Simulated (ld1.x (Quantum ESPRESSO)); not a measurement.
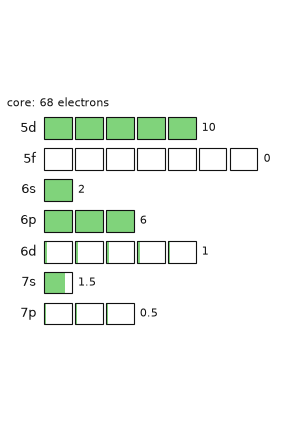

Fig. 1: The valence shells of the reference configuration: a box for each of the 2l + 1 orbitals, shaded by the share of the shell that is filled, with the electron count at the right.

## Ac: pseudopotential generation

Actinium (Ac, Z = 89), core [Xe] 4f14, reference valence 5d10 5f0 6s2 6p6 6d1 7s1.5 7p0.5, valence charge 21. Computed at this level: ultrasoft potential, LDA (PZ), scalar-relativistic, made with ld1.x (Quantum ESPRESSO) 7.5.

## Input file
```
 &input
   title='Ac', zed=89., rel=1, dft='PZ', iswitch=3,
   config='[Rn] 5f0 6d1 7s1.5 7p0.5',
   nld=4, rlderiv=3.25, eminld=-8.0, emaxld=5.0, deld=0.04
 /
 &inputp
   pseudotype=3, tm=.true., lloc=-2, rcloc=2.80,
   nlcc=.false.,
   which_augfun='PSQ', rmatch_augfun_nc=.true.,
   file_pseudopw='Ac.UPF', file_wfcaegen='ae.wfc', file_wfcncgen='nc.wfc', file_beta='beta', file_chi='chi', file_wfcusgen='us.wfc'
 /
8
6S  1  0   2.00   0.00  2.00  2.20  0.0
7S  2  0   1.50   0.00  2.00  2.20  0.0
6P  2  1   6.00   0.00  2.55  3.00  0.0
7P  3  1   0.50   0.00  2.55  3.00  0.0
5D  3  2  10.00   0.00  1.25  1.40  0.0
6D  4  2   1.00   0.00  1.25  1.40  0.0
5F  4  3   0.00   0.00  1.75  2.00  0.0
5F  4  3   0.00   0.30  1.75  2.00  0.0
 &test
   configts(1)='5d10 5f0 6s2 6p6 6d1 7s1.5 7p0.5'
 /
```

## Input of the test run
```
 &input
   title='Ac', zed=89., rel=1, dft='PZ', iswitch=2,
   config='[Rn] 5f0 6d1 7s1.5 7p0.5'
 /
 &test
   file_pseudo='Ac.UPF', nconf=10,
   configts(1)='5d10 5f0 6s2 6p6 6d1 7s1.5 7p0.5',
   configts(2)='5d10 5f0 6s2 6p6 6d1 7s2 7p0',
   configts(3)='5d10 5f0 6s2 6p6 6d1 7s1 7p0',
   configts(4)='5d10 5f0 6s2 6p6 6d1 7s0 7p0',
   configts(5)='5d10 5f0 6s2 6p6 6d1 7s0 7p2',
   configts(6)='5d10 5f0 6s2 6p6 6d0 7s0 7p0',
   configts(7)='5d10 5f0 6s2 6p6 6d0 7s2 7p0',
   configts(8)='5d10 5f0 6s2 6p5 6d1 7s2 7p0',
   configts(9)='5d10 5f0 6s2 6p6 6d1 7s1.5 7p0.5', lsdts(9)=1,
   configts(10)='5d10 5f0 6s2 6p6 6d1 7s2 7p0', lsdts(10)=1
 /
```

Hardware: 1 CPU thread, shared host.

Run as:
```bash
ld1.x < Ac.in > Ac.out
```

## Output
```
     Program LD1 v.7.5
     --------------------------- All-electron run ----------------------------

     Ac
     scalar relativistic calculation

     atomic number is 89.00
     dft =PZ   lsd =0 sic =0 latt =0  beta=0.20 tr2=1.0E-14
     Exchange-correlation= PZ
                           (   1   1   0   0   0   0   0)
     mesh =1289 r(mesh) = 100.62127 a.u. xmin = -7.00 dx = 0.01250
     1 Ry =  13.60569312 eV, c = 137.03599908

     n l     nl                  e(Ry)          e(Ha)          e(eV)
     1 0     1S 1( 2.00)     -7867.6396     -3933.8198   -107044.6902
     2 0     2S 1( 2.00)     -1452.5570      -726.2785    -19763.0450
     2 1     2P 1( 6.00)     -1219.6931      -609.8465    -16594.7695
     3 0     3S 1( 2.00)      -362.2323      -181.1161     -4928.4214
     3 1     3P 1( 6.00)      -297.0596      -148.5298     -4041.7011
     4 0     4S 1( 2.00)       -89.9778       -44.9889     -1224.2099
     4 1     4P 1( 6.00)       -68.6676       -34.3338      -934.2700
     3 2     3D 1(10.00)      -237.6825      -118.8412     -3233.8349
     5 0     5S 1( 2.00)       -19.3706        -9.6853      -263.5508
     5 1     5P 1( 6.00)       -12.9197        -6.4599      -175.7821
     4 2     4D 1(10.00)       -46.2806       -23.1403      -629.6794
     6 0     6S 1( 2.00)        -3.0497        -1.5248       -41.4927
     5 2     5D 1(10.00)        -5.9426        -2.9713       -80.8533
     4 3     4F 1(14.00)       -22.1777       -11.0888      -301.7429
     6 1     6P 1( 6.00)        -1.5362        -0.7681       -20.9010
     5 3     5F 1( 0.00)        -0.0539        -0.0270        -0.7338
     6 2     6D 1( 1.00)        -0.2113        -0.1057        -2.8755
     7 0     7S 1( 1.50)        -0.3305        -0.1652        -4.4964
     7 1     7P 1( 0.50)        -0.1158        -0.0579        -1.5753

     final scf error:  7.7E-15 reached in  33 iterations

     Etot =  -51381.536272 Ry,  -25690.768136 Ha, -699081.414701 eV

     Ekin =   59686.371239 Ry,   29843.185620 Ha,  812074.450707 eV
     Encl = -129469.855657 Ry,  -64734.927829 Ha,-1761527.124751 eV
     Eh   =   19265.575638 Ry,    9632.787819 Ha,  262121.509963 eV
     Exc  =    -863.627491 Ry,    -431.813746 Ha,  -11750.250620 eV

     normalization and overlap integrals

     s(1S/1S) =  1.000000  <r> =   0.0143  <r2> =    0.0003  r(max) =   0.0086
     s(2S/2S) =  1.000000  <r> =   0.0602  <r2> =    0.0043  r(max) =   0.0510
     s(2P/2P) =  1.000000  <r> =   0.0556  <r2> =    0.0038  r(max) =   0.0428
     s(3S/3S) =  1.000000  <r> =   0.1553  <r2> =    0.0276  r(max) =   0.1439
     s(3P/3P) =  1.000000  <r> =   0.1588  <r2> =    0.0293  r(max) =   0.1457
     s(4S/4S) =  1.000000  <r> =   0.3378  <r2> =    0.1288  r(max) =   0.3203
     s(4P/4P) =  1.000000  <r> =   0.3628  <r2> =    0.1494  r(max) =   0.3409
     s(3D/3D) =  1.000000  <r> =   0.1443  <r2> =    0.0243  r(max) =   0.1193
     s(5S/5S) =  1.000000  <r> =   0.7135  <r2> =    0.5691  r(max) =   0.6696
     s(5P/5P) =  1.000000  <r> =   0.8046  <r2> =    0.7267  r(max) =   0.7493
     s(4D/4D) =  1.000000  <r> =   0.3775  <r2> =    0.1641  r(max) =   0.3452
     s(6S/6S) =  1.000000  <r> =   1.5961  <r2> =    2.8464  r(max) =   1.4533
     s(5D/5D) =  1.000000  <r> =   0.9611  <r2> =    1.0506  r(max) =   0.8597
     s(4F/4F) =  1.000000  <r> =   0.3788  <r2> =    0.1688  r(max) =   0.3009
     s(6P/6P) =  1.000000  <r> =   1.9726  <r2> =    4.3824  r(max) =   1.7531
     s(5F/5F) =  1.000000  <r> =   2.0969  <r2> =    6.2348  r(max) =   1.2666
     s(6D/6D) =  1.000000  <r> =   3.4597  <r2> =   14.2024  r(max) =   2.6482
     s(7S/7S) =  1.000000  <r> =   4.2554  <r2> =   20.4220  r(max) =   3.6651
     s(7P/7P) =  1.000000  <r> =   6.1324  <r2> =   42.7939  r(max) =   5.2011

     ------------------------ End of All-electron run ------------------------

     --------------------- Generating US pseudopotential ---------------------

      Generating local potential from pseudized AE potential:
      Matching radius rcloc =   2.8000
      Enforcing V''(0)=0 (lloc=-2)

      Local pseudo, rcloc= 2.819 Estimated cut-off energy=     4.05 Ry
      Wfc-us  6S rcutus= 2.195  Estimated cut-off energy=    11.07 Ry
      Wfc-us  7S rcutus= 2.195  Estimated cut-off energy=    20.85 Ry
      Wfc-us  6P rcutus= 2.963  Estimated cut-off energy=     9.72 Ry
      Wfc-us  7P rcutus= 2.963  Estimated cut-off energy=    17.73 Ry
      Wfc-us  5D rcutus= 1.400  Estimated cut-off energy=    61.88 Ry
      Wfc-us  6D rcutus= 1.400  Estimated cut-off energy=   105.78 Ry
      Wfc-us  5F rcutus= 1.986  Estimated cut-off energy=    39.57 Ry
      Wfc-us  5F rcutus= 1.986  Estimated cut-off energy=    41.33 Ry

     Q pseudized with Bessel functions
     Expected ecutrho=     297.3877 due to l1=  2   l2=  3

     ------------------- End of pseudopotential generation -------------------

     --------------------------- All-electron run ----------------------------

     Ac
     scalar relativistic calculation

     atomic number is 89.00
     dft =PZ   lsd =0 sic =0 latt =0  beta=0.20 tr2=1.0E-14
     Exchange-correlation= PZ
                           (   1   1   0   0   0   0   0)
     mesh =1289 r(mesh) = 100.62127 a.u. xmin = -7.00 dx = 0.01250
     1 Ry =  13.60569312 eV, c = 137.03599908

     n l     nl                  e(Ry)          e(Ha)          e(eV)
     1 0     1S 1( 2.00)     -7867.6396     -3933.8198   -107044.6902
     2 0     2S 1( 2.00)     -1452.5570      -726.2785    -19763.0450
     2 1     2P 1( 6.00)     -1219.6931      -609.8465    -16594.7695
     3 0     3S 1( 2.00)      -362.2323      -181.1161     -4928.4214
     3 1     3P 1( 6.00)      -297.0596      -148.5298     -4041.7011
     4 0     4S 1( 2.00)       -89.9778       -44.9889     -1224.2099
     4 1     4P 1( 6.00)       -68.6676       -34.3338      -934.2700
     3 2     3D 1(10.00)      -237.6825      -118.8412     -3233.8349
     5 0     5S 1( 2.00)       -19.3706        -9.6853      -263.5508
     5 1     5P 1( 6.00)       -12.9197        -6.4599      -175.7821
     4 2     4D 1(10.00)       -46.2806       -23.1403      -629.6794
     6 0     6S 1( 2.00)        -3.0497        -1.5248       -41.4927
     5 2     5D 1(10.00)        -5.9426        -2.9713       -80.8533
     4 3     4F 1(14.00)       -22.1777       -11.0888      -301.7429
     6 1     6P 1( 6.00)        -1.5362        -0.7681       -20.9010
     5 3     5F 1( 0.00)        -0.0539        -0.0270        -0.7338
     6 2     6D 1( 1.00)        -0.2113        -0.1057        -2.8755
     7 0     7S 1( 1.50)        -0.3305        -0.1652        -4.4964
     7 1     7P 1( 0.50)        -0.1158        -0.0579        -1.5753

     final scf error:  7.7E-15 reached in  33 iterations

     Etot =  -51381.536272 Ry,  -25690.768136 Ha, -699081.414701 eV

     Ekin =   59686.371239 Ry,   29843.185620 Ha,  812074.450707 eV
     Encl = -129469.855657 Ry,  -64734.927829 Ha,-1761527.124751 eV
     Eh   =   19265.575638 Ry,    9632.787819 Ha,  262121.509963 eV
     Exc  =    -863.627491 Ry,    -431.813746 Ha,  -11750.250620 eV

     normalization and overlap integrals

     s(1S/1S) =  1.000000  <r> =   0.0143  <r2> =    0.0003  r(max) =   0.0086
     s(2S/2S) =  1.000000  <r> =   0.0602  <r2> =    0.0043  r(max) =   0.0510
     s(2P/2P) =  1.000000  <r> =   0.0556  <r2> =    0.0038  r(max) =   0.0428
     s(3S/3S) =  1.000000  <r> =   0.1553  <r2> =    0.0276  r(max) =   0.1439
     s(3P/3P) =  1.000000  <r> =   0.1588  <r2> =    0.0293  r(max) =   0.1457
     s(4S/4S) =  1.000000  <r> =   0.3378  <r2> =    0.1288  r(max) =   0.3203
     s(4P/4P) =  1.000000  <r> =   0.3628  <r2> =    0.1494  r(max) =   0.3409
     s(3D/3D) =  1.000000  <r> =   0.1443  <r2> =    0.0243  r(max) =   0.1193
     s(5S/5S) =  1.000000  <r> =   0.7135  <r2> =    0.5691  r(max) =   0.6696
     s(5P/5P) =  1.000000  <r> =   0.8046  <r2> =    0.7267  r(max) =   0.7493
     s(4D/4D) =  1.000000  <r> =   0.3775  <r2> =    0.1641  r(max) =   0.3452
     s(6S/6S) =  1.000000  <r> =   1.5961  <r2> =    2.8464  r(max) =   1.4533
     s(5D/5D) =  1.000000  <r> =   0.9611  <r2> =    1.0506  r(max) =   0.8597
     s(4F/4F) =  1.000000  <r> =   0.3788  <r2> =    0.1688  r(max) =   0.3009
     s(6P/6P) =  1.000000  <r> =   1.9726  <r2> =    4.3824  r(max) =   1.7531
     s(5F/5F) =  1.000000  <r> =   2.0969  <r2> =    6.2348  r(max) =   1.2666
     s(6D/6D) =  1.000000  <r> =   3.4597  <r2> =   14.2024  r(max) =   2.6482
     s(7S/7S) =  1.000000  <r> =   4.2554  <r2> =   20.4220  r(max) =   3.6651
     s(7P/7P) =  1.000000  <r> =   6.1324  <r2> =   42.7939  r(max) =   5.2011

     ------------------------ End of All-electron run ------------------------

     Computing logarithmic derivative in   3.25481
     Computing logarithmic derivative in   3.25481
     Computing the partial wave expansion
     R is outside the sphere for l=    0 j= 0.00
     R is outside the sphere for l=    0 j= 0.00
     R is outside the sphere for l=    1 j= 0.00
     R is outside the sphere for l=    1 j= 0.00
     R is outside the sphere for l=    2 j= 0.00
     R is outside the sphere for l=    2 j= 0.00
     R is outside the sphere for l=    3 j= 0.00
     R is outside the sphere for l=    3 j= 0.00

     ---------------------- Testing the pseudopotential ----------------------

     Ac
     scalar relativistic calculation

     atomic number is 89.00   valence charge is 21.00
     dft =PZ   lsd =0 sic =0 latt =0  beta=0.20 tr2=1.0E-14
     mesh =1289 r(mesh) = 100.62127 xmin = -7.00 dx = 0.01250

     n l     nl             e AE (Ry)        e PS (Ry)    De AE-PS (Ry)
     3 2     5D   1(10.00)       -5.94260       -5.94250       -0.00010
     4 3     5F   1( 0.00)       -0.05393       -0.05388       -0.00005
     1 0     6S   1( 2.00)       -3.04965       -3.04961       -0.00005
     2 1     6P   1( 6.00)       -1.53620       -1.53616       -0.00004
     4 2     6D   1( 1.00)       -0.21134       -0.21133       -0.00001
     2 0     7S   1( 1.50)       -0.33048       -0.33047       -0.00001
     3 1     7P   1( 0.50)       -0.11578       -0.11578       -0.00000

     eps = 3.7E-17  iter =  6

     Etot =  -51381.536272 Ry,  -25690.768136 Ha, -699081.414701 eV
     Etotps =  -316.253209 Ry,    -158.126605 Ha,   -4302.844114 eV

     Ekin =     113.885763 Ry,      56.942882 Ha,    1549.494745 eV
     Encl =    -521.335995 Ry,    -260.667998 Ha,   -7093.137568 eV
     Ehrt =     248.587962 Ry,     124.293981 Ha,    3382.211526 eV
     Ecxc =     -25.098037 Ry,     -12.549018 Ha,    -341.476189 eV
     Epseu=    -132.292902 Ry,     -66.146451 Ha,   -1799.936626 eV

     ---------------------- End of pseudopotential test ----------------------
```

## Output of the test run (extracts)
```
     ---------------------- Testing the pseudopotential ----------------------

     Ac
     scalar relativistic calculation

     atomic number is 89.00   valence charge is 21.00
     dft =PZ   lsd =0 sic =0 latt =0  beta=0.20 tr2=1.0E-14
     mesh =1289 r(mesh) = 100.62127 xmin = -7.00 dx = 0.01250

     n l     nl             e AE (Ry)        e PS (Ry)    De AE-PS (Ry)
     3 2     5D   1(10.00)       -5.94260       -5.94250       -0.00010
     4 3     5F   1( 0.00)       -0.05393       -0.05388       -0.00005
     1 0     6S   1( 2.00)       -3.04965       -3.04961       -0.00005
     2 1     6P   1( 6.00)       -1.53620       -1.53616       -0.00004
     4 2     6D   1( 1.00)       -0.21134       -0.21133       -0.00001
     2 0     7S   1( 1.50)       -0.33048       -0.33047       -0.00001
     3 1     7P   1( 0.50)       -0.11578       -0.11578       -0.00000

     eps = 3.3E-17  iter =  6

     Etot =  -51381.536272 Ry,  -25690.768136 Ha, -699081.414701 eV
     Etotps =  -316.253209 Ry,    -158.126605 Ha,   -4302.844114 eV

     Ekin =     113.885763 Ry,      56.942882 Ha,    1549.494745 eV
     Encl =    -521.335995 Ry,    -260.667998 Ha,   -7093.137568 eV
     Ehrt =     248.587962 Ry,     124.293981 Ha,    3382.211526 eV
     Ecxc =     -25.098037 Ry,     -12.549018 Ha,    -341.476189 eV
     Epseu=    -132.292902 Ry,     -66.146451 Ha,   -1799.936626 eV

     ---------------------- End of pseudopotential test ----------------------
```

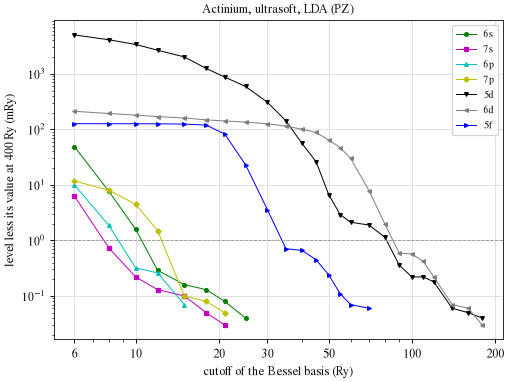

Fig. 2: The pseudo-atom Hamiltonian at the reference potential is diagonalised in spherical Bessel functions (20 bohr box) up to the cutoff. Curves: distance of each valence level from its value at 400 Ry.

- Cutoffs for 10 and 1 mRy in the occupation-weighted sum of levels: 90 Ry and 140 Ry, on the ladder of cutoffs that was run.
- Cutoffs from which each level stays within 1 mRy: 6s: 12 Ry; 7s: 8 Ry; 6p: 10 Ry; 7p: 15 Ry; 5d: 90 Ry; 6d: 90 Ry; 5f: 35 Ry.

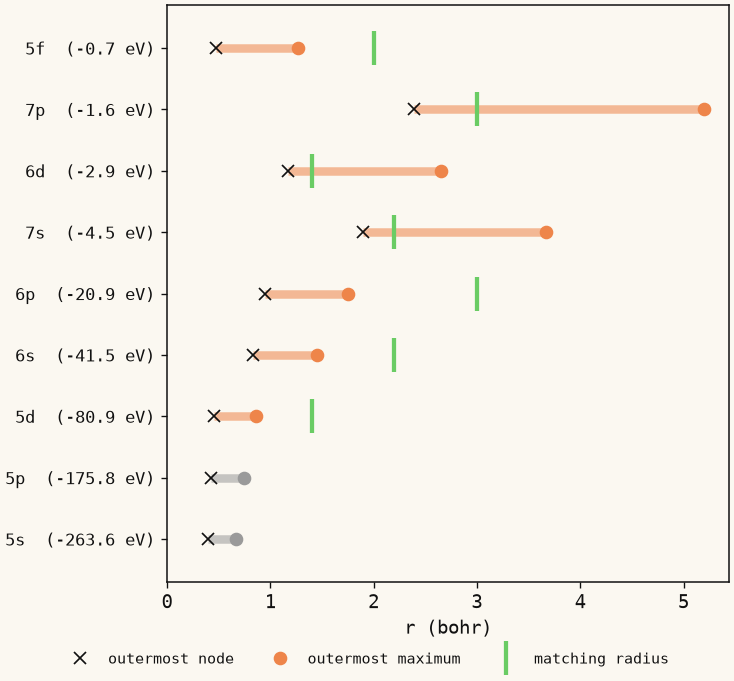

Fig. 3: Outer shells of the all-electron reference atom: each bar runs from the outermost node (or the nucleus) to the outermost maximum of u(r); the tick is the radius chosen for the pseudo-wave. Shells without a tick have no pseudo-wave of their own. Levels, nodes and maxima are from ld1.x, scalar-relativistic.

- Radii against the shells: 5d: 1.40 bohr, outside the maximum; 6s: 2.20 bohr, outside the maximum; 6p: 3.00 bohr, outside the maximum; 7s: 2.20 bohr, between node and maximum; 6d: 1.40 bohr, between node and maximum; 7p: 3.00 bohr, between node and maximum; 5f: 2.00 bohr, outside the maximum.

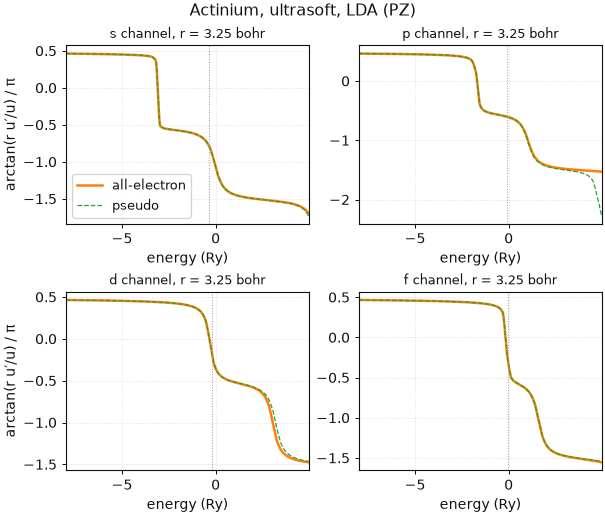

Fig. 4: Unwrapped phase arctan(r u′/u) in units of π against energy, all-electron (solid) and pseudo (dashed); the pseudo phase is matched to the all-electron one at the reference energy. Here u = r R(r). A near-vertical step is a level narrower than the spacing of the points behind the curves. The dotted line marks the reference energy of the channel.

- Range over which the phases agree within 0.05 rad: s: up to about 4.7 Ry; p: up to about 0.9 Ry; d: up to about 2.4 Ry; f: over the whole range drawn.
- Ghost states: Going away from the reference energies, the phases part by more than π/2 in: p at about 4.8 Ry (above its reference energy, pseudo phase lower). Such a step is either a state that only one of the two atoms has or an ordinary level shifted in energy. The separate test gives: no ghost state below the valence levels in the s, p, d, f channels.

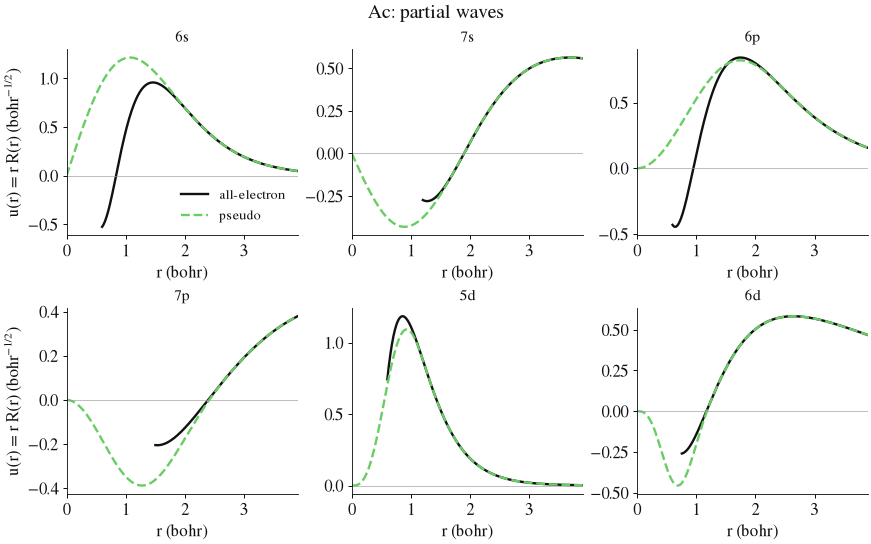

Fig. 5: Partial waves u(r) = r R(r), all-electron (solid) and pseudo (dashed). The innermost oscillations of some all-electron curves aren't drawn. Reference configuration 5d10 5f0 6s2 6p6 6d1 7s1.5 7p0.5.

- Matching radii: 6s at 2.20 bohr; 7s at 2.20 bohr; 6p at 3.00 bohr; 7p at 3.00 bohr; 5d at 1.40 bohr; 6d at 1.40 bohr. The curves merge smoothly, so the plot gives these only roughly.
- Nodes of the pseudo-waves: 6s has no node; 7s has a node at about 1.9 bohr; 6p has no node; 7p has a node at about 2.4 bohr; 5d has no node; 6d has a node at about 1.2 bohr. A node in 7s, 7p and 6d is allowed, since a lower shell of the same l is also in the valence.

## Results in brief

- outcome: generated
- cutoffs needed: 90 Ry and 140 Ry (the cutoffs, on a coarse ladder, from which the occupation-weighted sum of valence levels, in a spherical-Bessel basis at the reference potential, stays within 10 and 1 mRy of its value at 400 Ry); ghost states and empty shells don't enter this sum
- ghost test: no ghost state below the valence levels in the s, p, d, f channels (spherical-Bessel basis up to 400 Ry, 20 bohr box)
- configuration tests: test run stopped at test 1 of 9 (negative rho)
- lowest eigenvalue of the overlap operator S in a Bessel basis (separate test): 0.11 (p channel)
- density cutoff estimated by the generator: 297 Ry
- range over which the phases arctan(r u′/u) at the test radius agree within 0.05 rad (a looser test near the poles than one of phase shifts): s: up to about 4.7 Ry; p: up to about 0.9 Ry; d: up to about 2.4 Ry; f: over the whole range computed
- wall time: 2 s
